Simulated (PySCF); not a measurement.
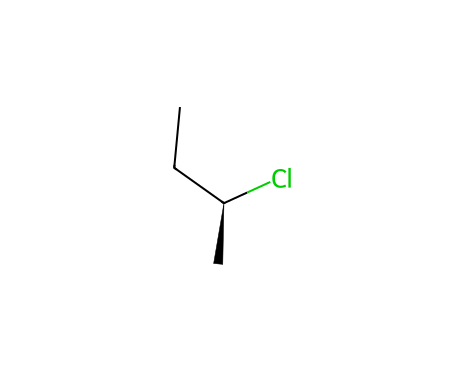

Structural formula above. The computed structure is the end point of a PBE0-D3(BJ)/def2-SVP optimisation. No frequency run is at hand to confirm it as a minimum.

What does the molecule look like in three dimensions?

It has 14 atoms: 4 carbon, 9 hydrogen and 1 chlorine (C4H9Cl). SMILES: `CC[C@H](C)Cl`. It has no ring. Among its groups: C–Cl bond. Coordination: 4 C tetrahedral.

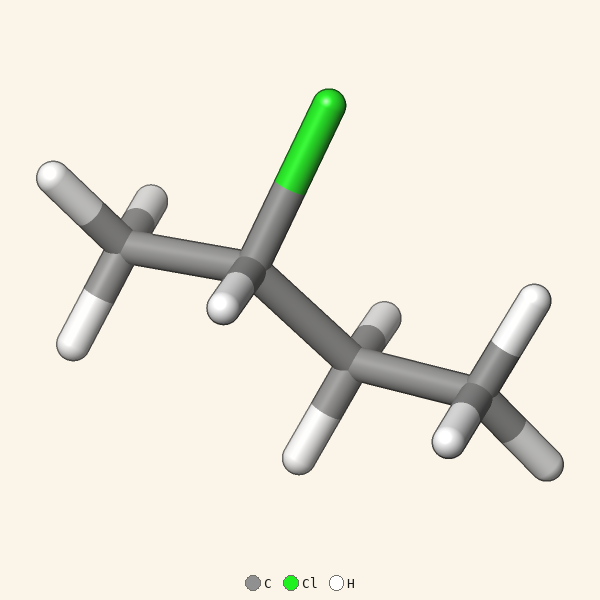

Timing: the PBE0-D3(BJ)/def2-SVP geometry optimisation behind this (14 atoms in its input) took 13 s of wall time on one thread (processor not recorded).
